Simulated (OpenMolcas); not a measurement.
**Run report: BHOF₂, single-point calculation**

- system: BHOF₂, multiplicity 3
- method: HF/3-21G, UHF (OpenMolcas 26.06)

The geometry is that of the parent species in another charge or spin state. The geometry comes from this level: PBE0-D4/def2-TZVP.

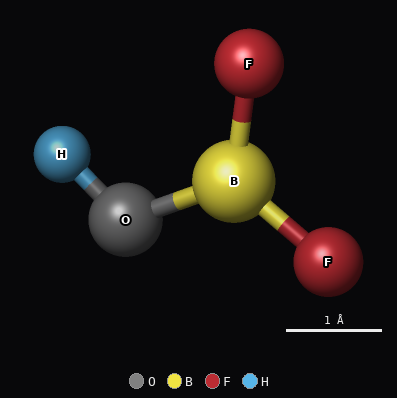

The input geometry (ball-and-stick view, seen at a tilt). Bond lengths as drawn: B–F 1.32 to 1.33 Å, B–O 1.35 Å and H–O 0.96 Å.

**Input file**
```
&gateway
  baslib
  $CurrDir
  coord
  5
  angstrom
  O        0.038630       1.000750       0.174310
  B        0.105760      -0.342460       0.137210
  F        0.731030      -0.986880       1.100700
  F       -0.439530      -1.051930      -0.843330
  H       -0.435890       1.380520      -0.568880
  basis
  3-21G
  group
  NoSym

&seward

&scf
  uhf
  spin
  3
  thresholds
  1e-10 1e-07 1e-07 1e-05
  prorbitals
  1 1
```

Run on 1 thread of Arm Neoverse V2, 24 GiB of memory available, shared host.

Launched with:
```bash
export MOLCAS_MEM=1860
pymolcas job.input > job.log
```

**What the program printed**
```
--- Start Module: gateway ---

                                              &GATEWAY

                       available to each process: 1.9 GB of memory, 1 thread

 Basis Set     1 Label: O.3-21G
 Basis set is read from library:.
 basistype.tbl is not found

 Basis Set     2 Label: B.3-21G
 Basis set is read from library:.
 basistype.tbl is not found

 Basis Set     3 Label: F.3-21G
 Basis set is read from library:.
 basistype.tbl is not found

 Basis Set     4 Label: H.3-21G
 Basis set is read from library:.
 basistype.tbl is not found

++    Symmetry information:
      ---------------------

                    Character Table for C1

                             E
                    a        1  x, y, xy, Rz, z, xz, Ry, yz, Rx, I
--

++    Basis set information:
      ----------------------

      Basis set label: O.3-21G.........

      Electronic valence basis set:
      ------------------
      Associated Effective Charge   8.000000 au
      Associated Actual Charge      8.000000 au
      Nuclear Model: Point charge

      Shell  nPrim  nBasis  Cartesian Spherical Contaminant
         s       6       3        X
         p       3       2        X

      Basis set label: B.3-21G.........

      Electronic valence basis set:
      ------------------
      Associated Effective Charge   5.000000 au
      Associated Actual Charge      5.000000 au
      Nuclear Model: Point charge

      Shell  nPrim  nBasis  Cartesian Spherical Contaminant
         s       6       3        X
         p       3       2        X

      Basis set label: F.3-21G.........

      Electronic valence basis set:
      ------------------
      Associated Effective Charge   9.000000 au
      Associated Actual Charge      9.000000 au
      Nuclear Model: Point charge

      Shell  nPrim  nBasis  Cartesian Spherical Contaminant
         s       6       3        X
         p       3       2        X

      Basis set label: H.3-21G.........

      Electronic valence basis set:
      ------------------
      Associated Effective Charge   1.000000 au
      Associated Actual Charge      1.000000 au
      Nuclear Model: Point charge

      Shell  nPrim  nBasis  Cartesian Spherical Contaminant
         s       3       2        X
--

++    Molecular structure info:
      -------------------------

                    ************************************************
                    **** Cartesian Coordinates / bohr, angstrom ****
                    ************************************************

     Center  Label                x              y              z                     x              y              z
        1      O1               0.073000       1.891143       0.329398              0.038630       1.000750       0.174310
        2      B2               0.199857      -0.647156       0.259289              0.105760      -0.342460       0.137210
        3      F3               1.381446      -1.864933       2.080022              0.731030      -0.986880       1.100700
        4      F4              -0.830591      -1.987860      -1.593663             -0.439530      -1.051930      -0.843330
        5      H5              -0.823713       2.608805      -1.075027             -0.435890       1.380520      -0.568880

                    ***************************************
                    *    InterNuclear Distances / bohr    *
                    ***************************************

               1 O1            2 B2            3 F3            4 F4            5 H5
    1 O1       0.000000
    2 B2       2.542434        0.000000
    3 F3       4.345667        2.488815        0.000000
    4 F4       4.422816        2.508534        4.290009        0.000000
    5 H5       1.814261        3.664611        5.901812        4.625835        0.000000

                    *******************************************
                    *    InterNuclear Distances / angstrom    *
                    *******************************************

               1 O1            2 B2            3 F3            4 F4            5 H5
    1 O1       0.000000
    2 B2       1.345398        0.000000
    3 F3       2.299628        1.317024        0.000000
    4 F4       2.340454        1.327459        2.270175        0.000000
    5 H5       0.960066        1.939229        3.123105        2.447887        0.000000

                    **************************************
                    *    Valence Bond Angles / degree    *
                    **************************************
                          Atom centers                 Phi
                      2 B2       1 O1       5 H5       113.47
                      1 O1       2 B2       3 F3       119.47
                      1 O1       2 B2       4 F4       122.24
                      3 F3       2 B2       4 F4       118.29

           ***************************************************************
           *              Valence Dihedral Angles / degree               *
           ***************************************************************
                    Atom centers                       Phi1     Phi2     Theta
           3 F3       2 B2       1 O1       5 H5        119.47   113.47  -180.00
           4 F4       2 B2       1 O1       5 H5        122.24   113.47     0.00
--

            Nuclear Potential Energy            112.72559869 au

--- Stop Module: gateway /rc=_RC_ALL_IS_WELL_ ---

--- Start Module: seward ---

                                              &SEWARD

                       available to each process: 1.9 GB of memory, 1 thread

               SEWARD will generate:
                  Multipole Moment integrals up to order  2
                  Kinetic Energy integrals
                  Nuclear Attraction integrals (point charge)
                  One-Electron Hamiltonian integrals
                  Velocity integrals
                  Orbital angular momentum around (  0.1970  -0.7187   0.2466 )
                  Velocity quadrupole around (  0.1970  -0.7187   0.2466 )
                  Two-Electron Repulsion integrals

                   Integrals are discarded if absolute value <: 1.00E-14
                   Integral cutoff threshold is set to       <: 1.00E-16

            Nuclear Potential Energy            112.72559869 au

      Basis set specifications :
      Symmetry species         a
      Basis functions           38

--- Stop Module: seward /rc=_RC_ALL_IS_WELL_ ---

--- Start Module: scf ---

                                                &SCF

                       available to each process: 1.9 GB of memory, 1 thread

++    Input section:
      --------------

      Header of the integral files:

      Cartesian coordinates in angstrom:
      -----------------------------------------------------
      No.  Label        X            Y            Z
      -----------------------------------------------------
       1   O1         0.03863000   1.00075000   0.17431000
       2   B2         0.10576000  -0.34246000   0.13721000
       3   F3         0.73103000  -0.98688000   1.10070000
       4   F4        -0.43953000  -1.05193000  -0.84333000
       5   H5        -0.43589000   1.38052000  -0.56888000
      -----------------------------------------------------
      Nuclear repulsion energy =  112.72559869
--

++    Orbital specifications:
      -----------------------

      Symmetry species               1
                                     a
      Frozen orbitals                0
      Start temperature = 0.500
      End temperature   = 0.010
      Temperature Factor= 0.460
      Deleted orbitals               0
      Total number of orbitals      38
      Number of basis functions     38
--

      Molecular charge                           0.000

++    Optimization specifications:
      ----------------------------

      SCF Algorithm: Conventional USCF
      D(i)-D(i-1) density differences are used
      Number of density matrices in core                 5
      Maximum number of NDDO SCF iterations            400
      Maximum number of HF SCF iterations              400
      Threshold for SCF energy change             1.00E-10
      Threshold for density matrix                1.00E-07
      Threshold for Fock matrix                   1.00E-07
      Threshold for linear dependence             1.00E-09
      Threshold at which DIIS is turned on        1.50E-01
      Maximum depth in the DIIS procedure                5
      Maximum depth in the BFGS Hessian update          30
      Threshold at which QNR/C2DIIS is turned on  7.50E-02
      Threshold for Norm(delta) (QNR/C2DIIS)      1.00E-05
      All orbitals punched on: UHFORB
--

      Input vectors read from INPORB
      Orbital file label: *Guess orbitals

++ Convergence information
                               UHF SCF        iterations: Energy and convergence statistics

Iter     Tot. SCF        One-elec.       Two-elec.     Energy      Max Dij or  Max Fij      DNorm      TNorm      AccCon     Time
         Energy          Energy          Energy        Change      Delta Norm                                                in Sec.
   1  -291.851813267  -629.938145754   225.360733796   0.00E+00    2.10E-01*   4.65E-01*    8.29E+00   9.48E+01   None         0.
   2  -295.167262520  -635.765993987   227.873132777  -3.32E+00*   3.46E-01*   3.88E-01*    4.00E+00   9.51E+01   EDIIS        0.
   3  -296.030342883  -633.588438439   224.832496866  -8.63E-01*   2.15E-01*   4.73E-01*    3.15E+00   9.47E+01   EDIIS        0.
   4  -296.475114303  -637.978807279   228.778094286  -4.45E-01*   1.52E-01*   4.19E-01*    2.94E+00   9.53E+01   EDIIS        0.
   5  -297.019311685  -636.456357396   226.711447021  -5.44E-01*   1.97E-01*   1.04E-01*    1.65E+00   9.51E+01   EDIIS        0.
   6  -297.197560869  -637.847556250   227.924396690  -1.78E-01*   6.85E-02*   1.32E-01*    1.47E+00   9.53E+01   EDIIS        0.
   7  -297.223493985  -637.371932568   227.422839893  -2.59E-02*   1.02E-01*   5.60E-02*    4.97E-01   9.52E+01   EDIIS        0.
   8  -297.229392595  -637.763296633   227.808305347  -5.90E-03*   2.01E-02*   3.72E-02*    1.95E-01   9.53E+01   EDIIS        0.

       Fermi aufbau procedure completed!
      nOcc(alpha)=   17
      nOcc(beta) =   15

   9  -297.231019051  -637.538130157   227.581512415  -1.63E-03*   2.16E-02*   9.71E-03*    1.18E-01   9.53E+01   c2DIIS       0.
  10  -297.231577681  -637.656879471   227.699703099  -5.59E-04*   1.60E-02*   2.95E-03*    3.44E-02   9.53E+01   QNRc2DIIS    0.
  11  -297.231658376  -637.652102461   227.694845394  -8.07E-05*   2.55E-02*   1.79E-03*    2.03E-02   9.53E+01   QNRc2DIIS    0.
  12  -297.231703034  -637.680889250   227.723587525  -4.47E-05*   1.95E-03*   6.16E-04*    3.06E-02   9.53E+01   QNRc2DIIS    0.
  13  -297.231704486  -637.671877204   227.714574027  -1.45E-06*   1.18E-03*   1.13E-04*    2.22E-03   9.53E+01   QNRc2DIIS    0.
  14  -297.231704687  -637.670940733   227.713637355  -2.01E-07*   1.04E-04*   3.98E-05*    1.54E-03   9.53E+01   QNRc2DIIS    0.
  15  -297.231704693  -637.671139209   227.713835826  -5.49E-09*   1.26E-04*   1.75E-05*    1.39E-04   9.53E+01   QNRc2DIIS    0.
  16  -297.231704695  -637.671202286   227.713898900  -2.85E-09*   3.51E-05*   5.06E-06*    1.68E-04   9.53E+01   QNRc2DIIS    0.
  17  -297.231704696  -637.671168368   227.713864982  -1.87E-10*   5.18E-06    6.82E-07*    4.55E-05   9.53E+01   QNRc2DIIS    0.
  18  -297.231704696  -637.671170190   227.713866803  -7.50E-12    5.93E-06    3.27E-07*    6.43E-06   9.53E+01   QNRc2DIIS    0.
  19  -297.231704696  -637.671169546   227.713866160  -3.75E-12    1.63E-06    3.82E-07*    9.35E-06   9.53E+01   QNRc2DIIS    0.
  20  -297.231704696  -637.671169212   227.713865826  -9.09E-13    4.95E-07    1.23E-07*    2.95E-06   9.53E+01   QNRc2DIIS    0.
  21  -297.231704696  -637.671169569   227.713866183  -5.68E-13    1.59E-06    1.20E-07*    1.00E-06   9.53E+01   QNRc2DIIS    0.
  22  -297.231704696  -637.671169259   227.713865873   3.41E-13*   9.37E-07    1.61E-07*    2.99E-06   9.53E+01   QNRc2DIIS    0.
  23  -297.231704696  -637.671169045   227.713865659  -3.41E-13    1.65E-06    2.13E-07*    1.84E-06   9.53E+01   QNRc2DIIS    0.
  24  -297.231704696  -637.671169430   227.713866044  -2.27E-13    7.53E-07    1.12E-07*    2.61E-06   9.53E+01   QNRc2DIIS    0.
  25  -297.231704696  -637.671169446   227.713866060  -1.14E-13    3.72E-07    1.07E-07*    1.64E-06   9.53E+01   QNRc2DIIS    0.
  26  -297.231704696  -637.671169460   227.713866074  -5.68E-13    3.72E-07    1.04E-07*    8.35E-07   9.53E+01   QNRc2DIIS    0.
  27  -297.231704696  -637.671169449   227.713866063   2.27E-13*   2.70E-07    1.01E-07*    8.32E-07   9.53E+01   QNRc2DIIS    0.
  28  -297.231704696  -637.671169454   227.713866068   2.27E-13*   2.23E-07    9.92E-08     5.85E-07   9.53E+01   QNRc2DIIS    0.
  29  -297.231704696  -637.671169476   227.713866090   1.14E-13*   1.30E-05*   9.81E-08     4.07E-07   9.53E+01   QNRc2DIIS    0.
  30  -297.231704696  -637.671169437   227.713866051  -1.59E-12    5.59E-08    9.09E-09     2.92E-05   9.53E+01   QNRc2DIIS    0.

       Convergence after  30 Iterations
--

 *****************************************************************************************************************************
 *                                             SCF/KS-DFT Program, Final results                                             *
 *                                                       Final Results                                                       *
 *****************************************************************************************************************************

::    Total SCF energy                               -297.2317046957
      One-electron energy                            -637.6711694366
      Two-electron energy                             227.7138660506
      Nuclear repulsion energy                        112.7255986904
      Kinetic energy (interpolated)                   296.9842498511
      Virial theorem                                    1.0008332255
      Total spin, S(S+1)                                2.0087267574
      Total spin, S                                     1.0029061040
      Max non-diagonal density matrix element           0.0000000222
      Max non-diagonal Fock matrix element              0.0000000026

      All orbitals with orbital energies smaller than  E(LUMO)+0.5 are printed

++    Molecular orbitals:
      -------------------

      Title: UHF orbitals (alpha)

      Molecular orbitals for symmetry species 1: a

          Orbital            1         2         3         4         5         6         7         8         9        10
          Energy          -26.1120  -26.0978  -20.7440   -7.6033   -1.6471   -1.5571   -1.5294   -0.9587   -0.8858   -0.8275
          Occ. No.          1.0000    1.0000    1.0000    1.0000    1.0000    1.0000    1.0000    1.0000    1.0000    1.0000

          Orbital           11        12        13        14        15        16        17        18        19        20
          Energy           -0.7131   -0.6638   -0.6472   -0.6088   -0.5985   -0.5585   -0.1378    0.1378    0.2915    0.4312
          Occ. No.          1.0000    1.0000    1.0000    1.0000    1.0000    1.0000    1.0000    0.0000    0.0000    0.0000

          Orbital           21        22
          Energy            0.4879    0.5698
          Occ. No.          0.0000    0.0000

--

      All orbitals with orbital energies smaller than  E(LUMO)+0.5 are printed

++    Molecular orbitals:
      -------------------

      Title: UHF orbitals (beta)

      Molecular orbitals for symmetry species 1: a

          Orbital            1         2         3         4         5         6         7         8         9        10
          Energy          -26.1065  -26.0917  -20.7026   -7.5870   -1.5549   -1.5158   -1.4734   -0.9116   -0.7722   -0.6997
          Occ. No.          1.0000    1.0000    1.0000    1.0000    1.0000    1.0000    1.0000    1.0000    1.0000    1.0000

          Orbital           11        12        13        14        15        16        17        18        19
          Energy           -0.6436   -0.6050   -0.5940   -0.5548   -0.5402   -0.0745    0.1597    0.3299    0.3676
          Occ. No.          1.0000    1.0000    1.0000    1.0000    1.0000    0.0000    0.0000    0.0000    0.0000

--

++    Molecular charges:
      ------------------

      Mulliken charges per centre and basis function type
      ---------------------------------------------------

                            O1                      B2                      F3                      F4                      H5
                     alpha        beta       alpha        beta       alpha        beta       alpha        beta       alpha        beta
      1s           1.9778      1.9449      1.2239      1.1720      1.9767      1.9744      1.9771      1.9754      0.2199      0.2774
      2px          0.9459      0.2150      0.8060      0.1706      0.9521      0.9018      0.9617      0.9171      0.0000      0.0000
      2pz          0.8741      0.5903      0.4430      0.2032      0.8936      0.8875      0.8951      0.8919      0.0000      0.0000
      2py          0.8367      0.8335      0.2161      0.2176      0.9056      0.9175      0.8949      0.9100      0.0000      0.0000
      Total        4.6345      3.5838      2.6889      1.7633      4.7279      4.6812      4.7288      4.6943      0.2199      0.2774
      Total              8.2183                  4.4522                  9.4091                  9.4231                  0.4973

      Charge           -0.2183                  0.5478                 -0.4091                 -0.4231                  0.5027

      Total electronic charge=   32.000000

      Total            charge=   -0.000000
--

++    Molecular orbitals:
      -------------------

      Title: Natural orbitals

      Molecular orbitals for symmetry species 1: a

          Orbital            1         2         3         4         5         6         7         8         9        10
          Energy          -26.0995  -26.0824  -16.9322  -11.0672   -0.5640   -1.4396   -1.1009   -1.4656   -0.8667   -0.9126
          Occ. No.          2.0000    2.0000    2.0000    2.0000    2.0000    2.0000    2.0000    2.0000    1.9999    1.9998

          Orbital           11        12        13        14        15        16        17        18        19        20
          Energy           -0.5769   -0.8293   -0.6389   -1.1219   -0.9165   -0.4499    0.1024    0.3988    0.4865    1.0187
          Occ. No.          1.9998    1.9997    1.9994    1.9989    1.9980    1.0000    1.0000    0.0020    0.0011    0.0006

          Orbital           21        22        23        24        25        26        27        28        29        30
          Energy            0.8279    2.2573    0.9880    1.1623    1.5371    1.4195    1.8774    2.3993    2.8176    2.3650
          Occ. No.          0.0003    0.0002    0.0002    0.0001    0.0000    0.0000    0.0000    0.0000    0.0000    0.0000

          Orbital           31        32        33        34        35        36        37        38
          Energy            3.2516    3.2627    1.1089    2.0023    1.9961    2.3378    2.0722    1.6929
          Occ. No.          0.0000    0.0000    0.0000    0.0000    0.0000    0.0000    0.0000    0.0000

--

++    Molecular properties:
      ---------------------

      Charge (e):
                      =   -0.0000
      Dipole Moment (debye):
      Origin of the operator (angstrom)=    0.1042   -0.3803    0.1305
                   X= -1.4968E+00               Y=  6.0979E+00               Z= -1.8044E+00           Total=  6.5330E+00
      Quadrupole Moment (debye*angstrom):
      Origin of the operator (angstrom)=    0.1042   -0.3803    0.1305
                  XX= -2.1015E+01              XY= -2.5186E+00              XZ= -9.1663E-01              YY= -1.5298E+01
                  YZ= -3.5791E+00              ZZ= -2.2540E+01
      In traceless form (debye*angstrom)
                  XX= -2.0954E+00              XY= -3.7780E+00              XZ= -1.3750E+00              YY=  6.4791E+00
                  YZ= -5.3687E+00              ZZ= -4.3837E+00
--

--- Stop Module: scf /rc=_RC_ALL_IS_WELL_ ---
--- Module scf spent 1 second ---

.##################.
.# Happy landing! #.
.##################.

    Timing: Wall=1.96 User=1.54 System=0.38
```

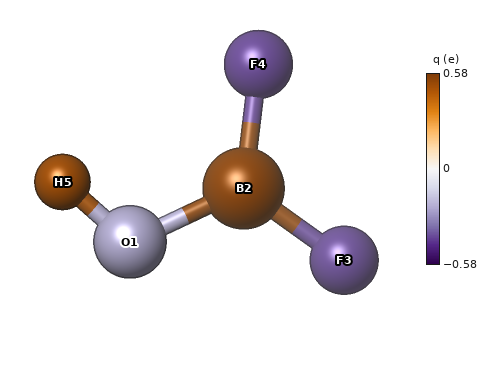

Mulliken charges, as the colour of each atom (ball-and-stick view, seen on its broad side; atoms are numbered from 1 in the order of the input). By element: O −0.22, B +0.55, F −0.42 to −0.41 and H +0.50 e.

**Summary**

| quantity | value |
| --- | --- |
| outcome | converged |
| total energy | −297.231705 hartree |
| basis functions | 38 |
| ⟨S²⟩ | 2.009 |
| dipole moment | 6.53 debye |
| wall time | 2.1 s |
| peak memory | 0.37 GiB |

**Notes**

Further notes kept with the run: the Hartree-Fock reference is not the lowest state of its kind.
